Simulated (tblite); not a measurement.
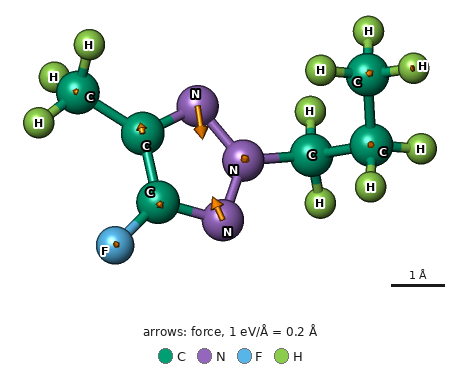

Starting geometry of C6H10FN3 with the computed forces as orange arrows. A ball-and-stick model, seen at a tilt.

Computed with tblite, GFN2-xTB geometry optimisation, gas phase. 

**Is this structure relaxed? If not, where do the atoms go?**

It isn't relaxed: the largest force vector, on an N atom, is 3.53 eV/Å. The final displacements have little in common with the starting forces (cosine between the two patterns 0.23). The energy falls by 22.5 kJ/mol in 46 geometry steps. An H atom moves most after the best rigid fit: 0.21 Å. By element the largest moves are H 0.21 Å, F 0.15 Å, C 0.08 Å, N 0.07 Å. Among the contacts that change: N–N 1.354 → 1.309 Å, C–N 1.345 → 1.323 Å, C–C 1.548 → 1.531 Å, C–N 1.448 → 1.434 Å. Bond angles that change, for instance: N–N–C 100.7° → 105.9°, N–C–C 109.6° → 105.8°, N–N–N 118.6° → 115.0°.

Cost: the GFN2-xTB geometry optimisation behind this (20 atoms in its input) needed 0.25 s on one thread of Arm Neoverse V2, with a peak memory of 0.18 GiB. The host was shared, so the time is rough.
